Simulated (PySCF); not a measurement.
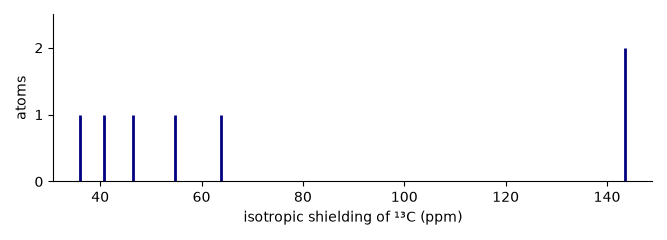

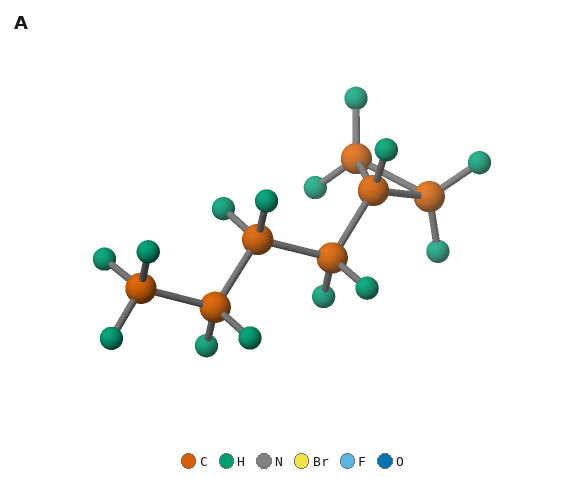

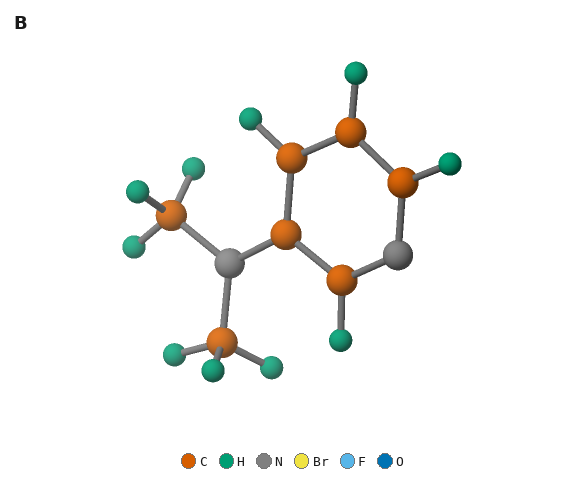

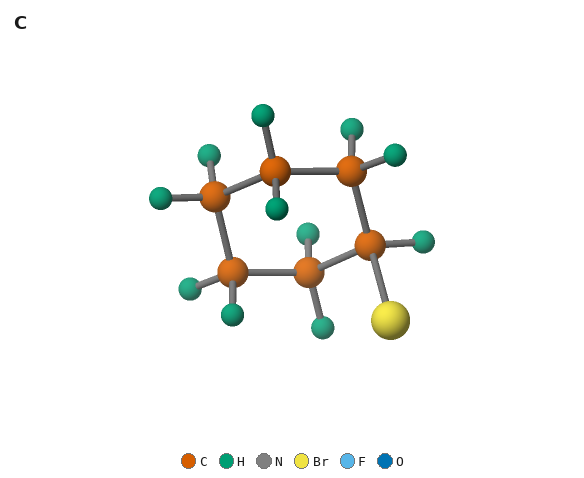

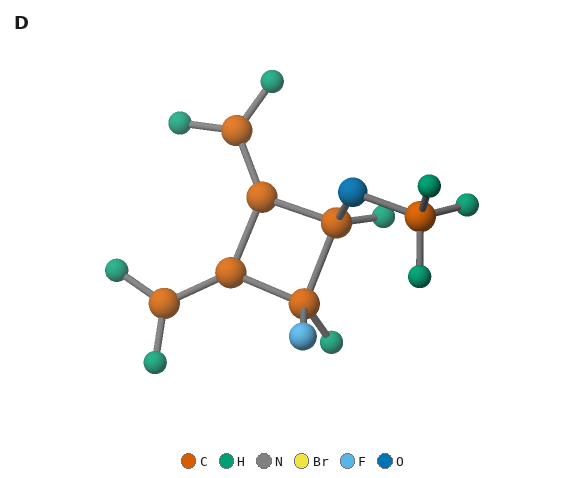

The sticks are computed shieldings of one of the molecules, for one fixed geometry (PBE0-D3(BJ)/def2-SVP) with near-equal lines merged to their mean. Low shielding means a high chemical shift. Method: GIAO ωB97X-D/pcSseg-1 NMR shielding, non-relativistic, gas phase (PySCF 2.14.0).

Question: Which molecule gives this pattern?

Answer: B, `CN(C)c1cccnc1`. Its 7 C atoms give lines at 36.1, 40.8, 46.5, 54.8, 63.9, 143.6 (2 atoms) ppm.

Time and hardware: 4 timed runs behind this (wB97X-D/pcSseg-1 NMR shielding; inputs of 18 to 21 atoms) took 25 to 40 s of wall time each, on one thread (processor not recorded).
